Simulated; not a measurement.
**Single-point calculation of Al$_{3}$N**

System: Al$_{3}$N (4 atoms in the cell).
Method: DFT PBE, scalar-relativistic, plane waves, PAW, spin-polarised.

The structure was made by a generator, so it may or may not be a known phase. Figures and captions count atoms from 1; the log counts them from 0 in places.

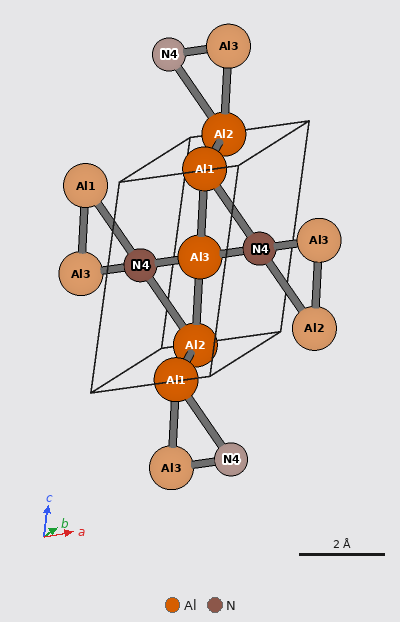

*The structure (ball-and-stick view of the cell of the calculation, seen slightly off an axis; neighbours outside the cell are drawn fainter; atoms are numbered from 1 in the order of the input). An atom can appear more than once, as a periodic image.*

Input:
```yaml
crystal:
  lattice:
    - [3.01590352, 0.0, 0.0]
    - [0.29624029, 4.86168642, 0.0]
    - [1.06965158, 1.9033682, 4.61388815]
  atoms:
    - { symbol: Al, position: [0.55204522, 0.29337773, 0.9574143] }
    - { symbol: Al, position: [0.44795478, 0.70662227, 0.0425857] }
    - { symbol: Al, position: [0.5, 0.5, 0.5] }
    - { symbol: "N", position: [0.0, 0.5, 0.5], spin: 1.0 }
basis:
  ecutwfc: 420
kpoints:
  mp_grid: { grid: [6, 4, 4] }
hamiltonian:
  xc: pbe
scf:
  occupations: { method: gaussian, width: 0.1 }
  lower_state_search: "off"
output:
  forces: true
  stress: true
  eigenvalues: true
  populations: true
magnetization:
  spin_polarized: true
```

Run as:
```bash
dft run input.yaml --threads 1 --pin off --max-ram 2560MiB --backend cpu --events-out ev --progress --plain --runs-dir out
```

The program's output:
```
Engine: dft, x86_64-unknown-linux-gnu
Pseudopotentials: kind: paw
Pseudopotential: Al, paw, valence charge 3, recommended cutoff 420 eV (normal), Al.paw
Pseudopotential: N, paw, valence charge 5, recommended cutoff 420 eV (normal), N.paw
Functional definition: PBE
  parameter kappa = 0.804
  parameter beta = 0.06672455060314922
  exchange = pbe_x(kappa = kappa, mu = beta*pi^2/3)
  correlation = pbe_c(beta = beta)
Crystal: 4 atoms, lattice volume = 67.651 Å³
Basis set: ecut = 420 eV, 1311 PW (Γ), exchange–correlation on 48×72×72 points (8 copies of the dense FFT grid, shifted against one another)
Bands: 12, of which v1, the nominal top of the filled ones, is band 7 counted from 1 (6 counted from 0)
Symmetry: 2 space group operations
Space group: P-1 (ITA 2), of the structure as read, at distance tolerance 4.1e-5 Å
Magnetic group: BNS 2.4 (UNI 4), of the structure as read, at distance tolerance 4.1e-5 Å
k-points: 52 of 96
Non-local potential: Al, projectors of the file, l = 0: 2, l = 1: 2, l = 2: 1
Non-local potential: N, projectors of the file, l = 0: 2, l = 1: 2, l = 2: 1
PAW form: soft (Blöchl's): semilocal exchange-correlation on the pseudo side does not see the compensation charge
PAW one-centre angular grid: Al, 110 points (default); XC on 64 Gauss nodes
PAW one-centre angular grid: N, 110 points (default); XC on 64 Gauss nodes
Initial density: superposition of atomic densities (chi_scale 0.1, normalization cell, long waves kept (reshape's long-wave potential 0.07 eV rms))
Starting moments: Σ|m| = 1 μB on 1 of 4 sites
Initial wavefunctions: pseudopotential atomic-orbital guess
Functional: x = pbe(κ = 0.804, μ = 0.2195149727645171), c = pbe(β = 0.06672455060314922)
SCF iter   1: F=—  HF=-1993.283884 eV  |F-HF|=—  |Δ(HF+E_count)|=         —  Δρ=8.32e-2 (↑4.09e-2 ↓8.32e-2)  dr2=1.26e1  dr2_m=3.85e-1  M=0.111 μB ∫|m|=0.192 μB  β_m=0.30  ethr=3.10e-3  ⟨swp⟩=6.2  Hψ=8933  notcnv=0
preconditioner: auto → none  [metal: Δε(μ)=0.060 eV  Ē_g=8.897 eV  σ=0.100 eV  W_gap=0.31  n_scr=6 (ndim 8)  ℏωp=15.6 eV  f_vac=0.000  D(μ)=1.20/eV (n_scr^D=6)  sad-step TF]
SCF iter   2: F=—  HF=-1990.881597 eV  |F-HF|=—  |Δ(HF+E_count)|=    2.40e0  Δρ=4.42e-2 (↑2.05e-2 ↓4.42e-2)  dr2=3.29e0  dr2_m=1.98e-1  M=0.075 μB ∫|m|=0.158 μB  β_m=0.30  ethr=3.10e-3  ⟨swp⟩=2.9  Hψ=3445  notcnv=0  defer=68
SCF iter   3: F=—  HF=-1990.006814 eV  |F-HF|=—  |Δ(HF+E_count)|=   8.75e-1  Δρ=2.05e-2 (↑2.05e-2 ↓1.48e-2)  dr2=2.70e-1  dr2_m=1.02e-1  M=0.092 μB ∫|m|=0.147 μB  β_m=0.30  ethr=3.10e-3  ⟨swp⟩=2.5  Hψ=3201  notcnv=0  defer=68
SCF iter   4: F=—  HF=-1989.956643 eV  |F-HF|=—  |Δ(HF+E_count)|=   5.02e-2  Δρ=1.21e-2 (↑8.63e-3 ↓1.21e-2)  dr2=4.81e-2  dr2_m=5.87e-2  M=0.073 μB ∫|m|=0.119 μB  β_m=0.30  ethr=1.93e-3  ⟨swp⟩=3.0  Hψ=2987  notcnv=0  defer=72
SCF iter   5: F=—  HF=-1989.963833 eV  |F-HF|=—  |Δ(HF+E_count)|=   7.19e-3  Δρ=9.28e-3 (↑9.28e-3 ↓5.80e-3)  dr2=1.31e-2  dr2_m=3.41e-2  M=0.064 μB ∫|m|=0.100 μB  β_m=0.30  ethr=3.44e-4  ⟨swp⟩=2.4  Hψ=2164  notcnv=0  defer=71
SCF iter   6: F=—  HF=-1989.970308 eV  |F-HF|=—  |Δ(HF+E_count)|=   6.47e-3  Δρ=6.15e-3 (↑5.38e-3 ↓6.15e-3)  dr2=1.22e-3  dr2_m=2.05e-2  M=0.053 μB ∫|m|=0.083 μB  β_m=0.30  ethr=9.39e-5  ⟨swp⟩=2.1  Hψ=2143  notcnv=0  defer=71
SCF iter   7: F=—  HF=-1989.975471 eV  |F-HF|=—  |Δ(HF+E_count)|=   5.16e-3  Δρ=4.59e-3 (↑4.59e-3 ↓4.36e-3)  dr2=1.01e-4  dr2_m=1.24e-2  M=0.045 μB ∫|m|=0.069 μB  β_m=0.30  ethr=8.70e-6  ⟨swp⟩=1.5  Hψ=1596  notcnv=0  defer=71
Mixer restart at iter 7: flushing history
spin-set hold released at iteration 7 (site moments contracting): the magnetisation degrees of freedom join the quasi-Newton model from the next iteration; the mixer history was flushed
SCF iter   8: F=—  HF=-1989.978612 eV  |F-HF|=—  |Δ(HF+E_count)|=   3.14e-3  Δρ=3.53e-3 (↑3.48e-3 ↓3.53e-3)  dr2=2.92e-5  dr2_m=7.61e-3  M=0.037 μB ∫|m|=0.058 μB  β_m=0.62  ethr=7.20e-7  ⟨swp⟩=2.0  Hψ=1955  notcnv=0  defer=71
SCF iter   9: F=—  HF=-1989.984172 eV  |F-HF|=—  |Δ(HF+E_count)|=   5.56e-3  Δρ=1.23e-3 (↑1.23e-3 ↓5.21e-4)  dr2=2.93e-3  dr2_m=9.19e-5  M=0.010 μB ∫|m|=0.015 μB  β_m=0.46  ethr=2.09e-7  ⟨swp⟩=3.8  Hψ=2867  notcnv=0  defer=71
SCF iter  10: F=—  HF=-1989.983582 eV  |F-HF|=—  |Δ(HF+E_count)|=   5.90e-4  Δρ=2.13e-4 (↑2.13e-4 ↓2.00e-4)  dr2=2.46e-6  dr2_m=2.58e-5  M=0.007 μB ∫|m|=0.011 μB  β_m=0.73  ethr=2.09e-7  ⟨swp⟩=3.2  Hψ=2608  notcnv=0  defer=71
SCF iter  11: F=—  HF=-1989.983747 eV  |F-HF|=—  |Δ(HF+E_count)|=   1.65e-4  Δρ=9.43e-5 (↑9.43e-5 ↓9.31e-5)  dr2=1.97e-7  dr2_m=5.40e-6  M=0.005 μB ∫|m|=0.007 μB  β_m=0.86  ethr=1.76e-8  ⟨swp⟩=3.1  Hψ=2660  notcnv=0  defer=71
SCF iter  12: F=—  HF=-1989.983765 eV  |F-HF|=—  |Δ(HF+E_count)|=   1.83e-5  Δρ=2.66e-5 (↑2.35e-5 ↓2.66e-5)  dr2=3.48e-7  dr2_m=3.57e-7  M=0.002 μB ∫|m|=0.003 μB  β_m=0.92  ethr=7.14e-10  ⟨swp⟩=10.4  Hψ=8593  notcnv=0
SCF iter  13: F=—  HF=-1989.983767 eV  |F-HF|=—  |Δ(HF+E_count)|=   1.57e-6  Δρ=1.54e-5 (↑1.54e-5 ↓1.25e-5)  dr2=2.78e-7  dr2_m=1.00e-7  M=0.001 μB ∫|m|=0.001 μB  β_m=0.89  ethr=1.41e-9  ⟨swp⟩=2.7  Hψ=2151  notcnv=0
iter 14 did not close the SCF: its close was put off for a magnetic moment that had not settled (scf_convergence_deferred on its scf_iter line)
SCF iter  14: F=-1989.983767 eV  HF=-1989.983767 eV  |F-HF|=2.76e-8  |Δ(HF+E_count)|=   4.79e-7  Δρ=5.17e-6 (↑5.17e-6 ↓5.05e-6)  dr2=2.41e-8  dr2_m=1.37e-8  M=0.000 μB ∫|m|=0.001 μB  β_m=0.84  ethr=7.14e-10  ⟨swp⟩=3.5  Hψ=5129  notcnv=0
iter 15 did not close the SCF: its close was put off for a magnetic moment that had not settled (scf_convergence_deferred on its scf_iter line)
SCF iter  15: F=-1989.983767 eV  HF=-1989.983767 eV  |F-HF|=2.14e-9  |Δ(HF+E_count)|=   8.27e-8  Δρ=1.44e-6 (↑1.27e-6 ↓1.44e-6)  dr2=1.93e-9  dr2_m=9.01e-10  M=0.000 μB ∫|m|=0.000 μB  β_m=0.79  ethr=1.72e-10  ⟨swp⟩=2.0  Hψ=4233  notcnv=0
iter 16 did not close the SCF: its close was put off for a magnetic moment that had not settled (scf_convergence_deferred on its scf_iter line)
SCF iter  16: F=-1989.983767 eV  HF=-1989.983767 eV  |F-HF|=4.00e-10  |Δ(HF+E_count)|=   5.72e-9  Δρ=4.64e-7 (↑4.64e-7 ↓4.04e-7)  dr2=1.10e-10  dr2_m=1.02e-10  M=0.000 μB ∫|m|=0.000 μB  β_m=0.79  ethr=1.38e-11  ⟨swp⟩=1.2  Hψ=3719  notcnv=0
iter 17 did not close the SCF: its close was put off for a magnetic moment that had not settled (scf_convergence_deferred on its scf_iter line)
SCF iter  17: F=-1989.983767 eV  HF=-1989.983767 eV  |F-HF|=8.23e-11  |Δ(HF+E_count)|=  6.86e-10  Δρ=1.82e-7 (↑1.67e-7 ↓1.82e-7)  dr2=7.77e-12  dr2_m=1.79e-11  M=0.000 μB ∫|m|=0.000 μB  β_m=0.85  ethr=1.00e-12  ⟨swp⟩=1.0  Hψ=3764  notcnv=0
SCF iter  18: F=-1989.983767 eV  HF=-1989.983767 eV  |F-HF|=1.36e-12  |Δ(HF+E_count)|=  1.34e-10  Δρ=8.87e-8 (↑8.87e-8 ↓8.60e-8)  dr2=1.46e-11  dr2_m=2.25e-12  M=0.000 μB ∫|m|=0.000 μB  ethr=1.00e-12  ⟨swp⟩=1.0  Hψ=3442  notcnv=0
WARN: the starting moments were not kept: the SCF closed with an absolute magnetisation of 4.4e-6 μB, where they sum to 1 μB in size (1 site). That is at most 0.1 of that sum. Measured as dr2_m measures the in/out step, that magnetisation stands 1.4e-12 eV from none, at or under the dr2_threshold of 1.0e-7 eV: it is no larger than a step whose dr2_m would equal this threshold. The system may hold no moment; this SCF shows only that its start led to no more than that. To try another start: raise the starting moments (crystal.atoms[].spin, magnetization.per_species, magnetization.initial_magnetization, or on a non-collinear deck that types none of these the spinor_matrix: blocks that start its atoms; where the total moment is fixed, keep their sum and leave initial_magnetization as it is; typed ones take the place of any that the run laid by itself, positive ones on a crystal's lanthanoids without a Hubbard term where scf.initial_density.shell_occupations: [] is typed) or, if the notice of its spin-set hold's release reads "site moments contracting" or "site moments show no strong build", lengthen the hold (scf.mixing.spin_hold: { on: { confirm: 4 } }). Each may lead to a state that holds a moment. A second SCF, from the converged charge density, with the starting moments and any scf.initial_density.shell_occupations laid on it anew, would have followed, and was not run: the deck does not ask for one (magnetization.retry_lost_moments is false, the default). To let it run, set magnetization.retry_lost_moments: true and run the deck again, where that key's refused combinations let it; where memory then withholds it, that run's warning says so.
SCF 1 converged in 18 iterations: F = -1989.983767 eV  dr2 = 1.46e-11
  greatest PAW one-centre occupation: 0.844 electrons in one spin orbital (limit 2), on the N atom at site 3 (counted from 0), in its partial waves of l = 0
```

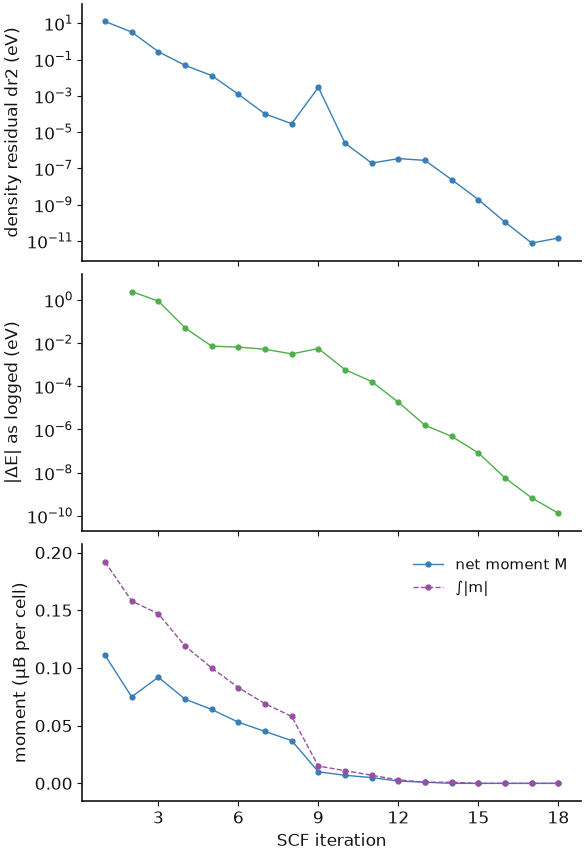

*Convergence of the self-consistent field: density residual dr2, size of the energy change and magnetic moment against the SCF iteration.*

The residual comes down, with one marked jump up, by a factor of about 100, at step 9. The net moment goes from 0.1 to 0.0 μB per cell, and ∫|m| falls to zero.

```
SCF converged after 18 iterations
Magnetization: 0.0000 μB (7.0000 up, 7.0000 down)
Absolute magnetization: 0.0000 μB (∫|ρ↑−ρ↓|, with the PAW one-centre terms)
Spin contamination: 0.0000 ħ² per cell (⟨S²⟩ above its minimum at these occupations)
Per-site moments (μB) at R_I (Å): [(1.237861195418746e-7, 0.9050801200877595), (1.2378611954816812e-7, 0.9050801200877595), (1.1049887517578353e-8, 0.622030101), (5.49279678817128e-8, 0.622030101)]
Free energy (F): -1989.983767 eV
Harris-Foulkes:  -1989.983767 eV  (|F-HF|=1.36e-12)
Internal energy: -1989.976182 eV  (E = F + TS)
E sigma→0 (E₀):  -1989.979974 eV
Entropy (-TS):   -0.007585 eV (-1.896 meV/atom)
Fermi energy:    5.863544 eV
--- Per-component energies (eV) ---
  E_band       = -4.384358
  E_kinetic    = 215.077339
  E_local      = -449.029441  (includes V_loc(G=0)·N_el)
  E_nonlocal   = 87.028584
  E_hartree    = 171.749894
  E_xc         = -182.258033
  E_vxc        = -166.529764  (∫ρ·V_xc dr)
  E_paw        = -1533.848195  (= ΣΔE_a)
  E_vpaw       = -34.430865  (= ΣTr[D̂ρ^β])
  E_aug_tail   = 0.000092  (compensation charges beyond the density's cutoff)
  E_ewald      = -298.696421
  E_smearing   = -0.007585  (= −TS)
  E_closure    = -0.000000  (closes the sum)
  Σ components = -1989.983767   (vs F -1989.983767, Δ=0.00e0)
--- Forces (eV/Å), atoms counted from 1 ---
  atom   1  Al     2.09207871    -3.95144857     3.34768036
  atom   2  Al    -2.09207871     3.95144857    -3.34768036
  atom   3  Al     0.00000000     0.00000000     0.00000000
  atom   4  N      0.00000000     0.00000000     0.00000000
  max |Σ_I F_I| component: 0.00e0 eV/Å
--- Stress (GPa, compression-positive) ---
       86.818526      -1.585437      19.763722
       -1.585437      12.864715       1.830994
       19.763724       1.830996      39.496709
  P = ⅓ Tr σ = 46.3933 GPa (463.933 kbar)
--- Band table (eV; the first three rows and the last of 104) ---
  k-point 0 ↑: bands = ["-10.8308", "-1.9472", "-1.3808", "0.9896", "1.1544", "3.2239", "5.3301", "7.8957", "8.1121", "8.2294", "10.8905", "12.8247"]
  k-point 1 ↑: bands = ["-10.7926", "-3.0955", "0.2432", "0.8769", "1.1275", "3.9473", "4.5787", "5.6531", "9.3727", "10.2009", "10.5352", "12.1873"]
  k-point 2 ↑: bands = ["-10.7532", "-3.6075", "0.6184", "0.8568", "2.6204", "3.3788", "4.1068", "4.8174", "9.1215", "11.0817", "11.6767", "12.7725"]
  k-point 51 ↓: bands = ["-9.5956", "-2.7165", "0.2081", "1.1026", "1.9066", "3.6704", "4.3297", "5.2325", "6.4950", "8.5499", "9.2375", "12.5407"]
--- Löwdin populations: 4 sites ---
  site symbol       q [e]    m [muB]
     0     Al      2.8567     0.0000
     1     Al      2.8567     0.0000
     2     Al      2.0320     0.0000
     3      N      6.0737     0.0000
  spilling = 0.012918 (of n_electrons = 14.000000)
```

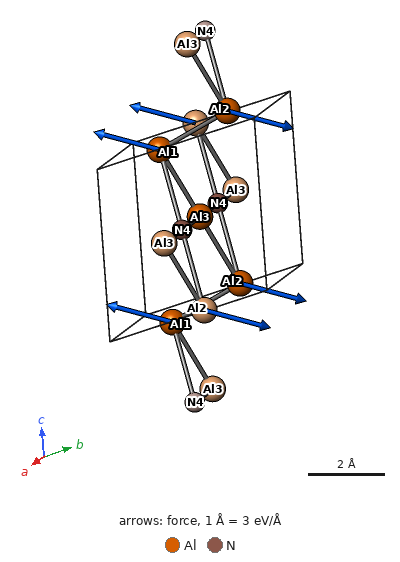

*Forces on the atoms as blue arrows (ball-and-stick view of the cell of the calculation, seen slightly off an axis; neighbours outside the cell are drawn fainter; atoms are numbered from 1 in the order of the input).*

The largest act on Al1, Al2 (5.59 eV/Å). The geometry is not a stationary point of this energy.

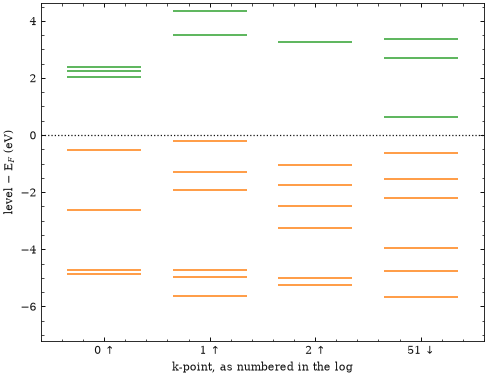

*Kohn–Sham levels near the Fermi level (dotted) at the few k-points that the log prints; levels within 0.02 eV of each other stand side by side.*

The system is metallic on the full mesh.

Key numbers:

| quantity | value |
| --- | --- |
| outcome | converged |
| space group (tolerance 0.01 Å) | P-1 (2) |
| electrons treated | 14 |
| free energy | −1989.9838 eV |
| Fermi energy | 5.864 eV |
| gap on the k-point mesh | none (metallic) |
| net moment of the cell | 0.00 μB |
| integrated absolute moment | 0.00 μB |
| pressure | 46.39 GPa |
| largest force (length of the vector) | 5.585 eV/Å |
| hardware | 1 thread of Intel Xeon @ 2.30GHz (Granite Rapids), 24 GiB of memory available, shared host |
| wall time | 5.5 s |
| peak memory | 0.39 GiB |

Notes:

Warnings of the run: some starting moments were not kept.
